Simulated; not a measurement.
**ClHSi···CH4O: density, localisation and related maps**

```yaml
atoms:
  - { symbol: Si, position_ang: [-1.1109, 1.5642, 0.3575] }
  - { symbol: O, position_ang: [0.2888, 0.5093, -0.6117] }
  - { symbol: C, position_ang: [0.7111, -0.7976, -0.1843] }
  - { symbol: H, position_ang: [1.0379, 1.0716, -0.8359] }
  - { symbol: H, position_ang: [-0.6765, 0.8590, 1.6430] }
  - { symbol: Cl, position_ang: [-2.6266, 0.1430, -0.1180] }
  - { symbol: H, position_ang: [1.2980, -1.2633, -0.9766] }
  - { symbol: H, position_ang: [1.2818, -0.7259, 0.7420] }
  - { symbol: H, position_ang: [-0.2036, -1.3603, -0.0160] }
```

The product side of a reaction path; geometry: PBE0-D4/def2-TZVP.

Level of theory: RKS PBE0-D4/def2-TZVPP.

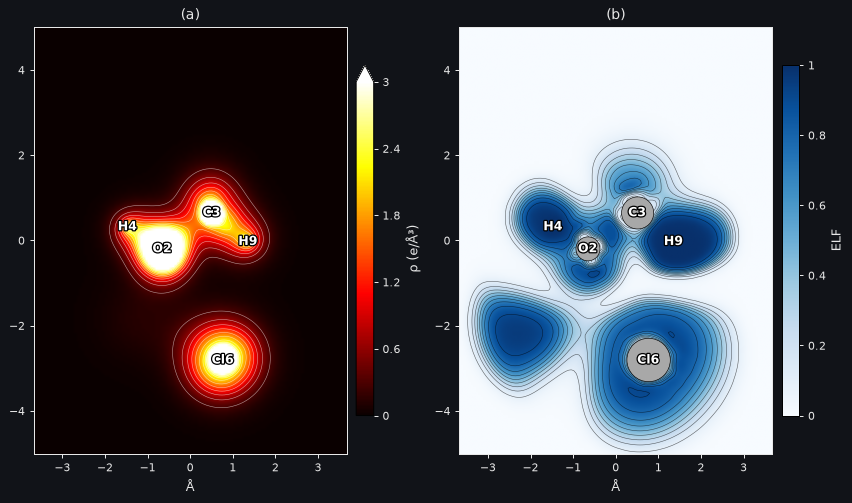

Figure 1. (a) total electron density; (b) ELF on the plane of atoms C3, O2 and H4. Grey discs cover the atomic cores in the ELF map.

Question: Read the bonding off the picture.

Answer: The section cuts through O, C, H and Cl sites.
C–O (1.44 Å): ρ is about 1.9 e/Å³ halfway, with its minimum of 1.6 e/Å³ about 0.5 Å from C; the ELF peaks at about 0.90 between the atoms; a polar covalent bond.
O–H (0.96 Å): ρ is about 3.9 e/Å³ halfway; the ELF climbs to about 1 towards the hydrogen, as it does in any bond to H (a covalent bond by its length).
C–H (1.09 Å): ρ at the midpoint is about 2.1 e/Å³; the ELF climbs to about 1 towards the hydrogen: a covalent bond by its length.
The ELF also peaks beside Cl6, away from the bonds: lone-pair regions.

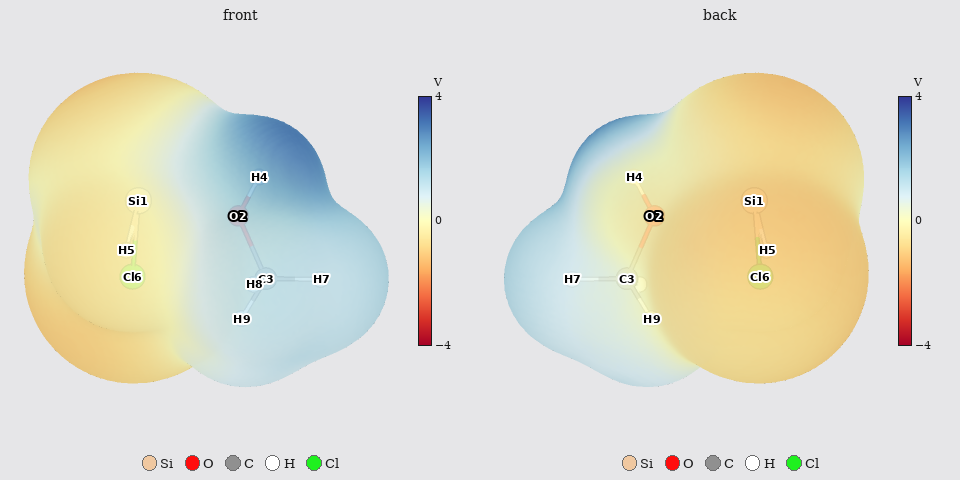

Figure 2. The molecular electrostatic potential painted on the density surface at 0.001 e/bohr³, seen from the front and from behind; red is negative and blue positive.

Question: Which sites attract a positive test charge, and which a negative one?

Answer: A positive charge is drawn to the negative regions and a negative charge to the positive ones. The most negative region (about −1.1 V) lies over Si1 and Cl6, the most positive (about +3.0 V) over H4.

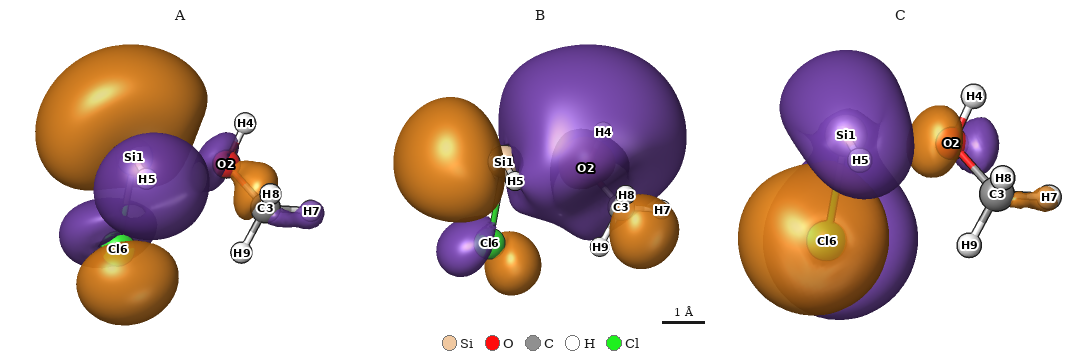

Figure 3. Three frontier orbitals at ±0.06 Å⁻³ᐟ² (orange and purple are the two phases), in no order.

Question: Which picture is the HOMO−1, the HOMO and the LUMO?

Answer: C is the HOMO−1 (−8.40 eV). Its weight (Hirshfeld) is mainly on Cl6 (about 75 %) and Si1 (about 15 %); largely a lone pair of Cl6. A is the HOMO (−5.85 eV). By Hirshfeld shares it lies mainly on Si1 (about 65 %), Cl6 (about 15 %) and H5 (about 15 %). B is the LUMO (−0.77 eV). Its weight (Hirshfeld) is mainly on Si1 (about 45 %), H4 (about 20 %), O2 (about 10 %), C3 (about 5 %) and Cl6 (about 5 %).

Question: What is the HOMO–LUMO gap?

Answer: 5.08 eV between the orbital energies.

The PBE0-D4/def2-TZVPP run behind this (9 atoms in its input) took 1.7 s of wall time on 4 threads of Arm Neoverse V2. The command was `dft run in.yaml --threads 4 --pin off --events-out ev --progress --plain --max-ram 9574MiB`. The host was shared, so the time is rough. The program was a development build.
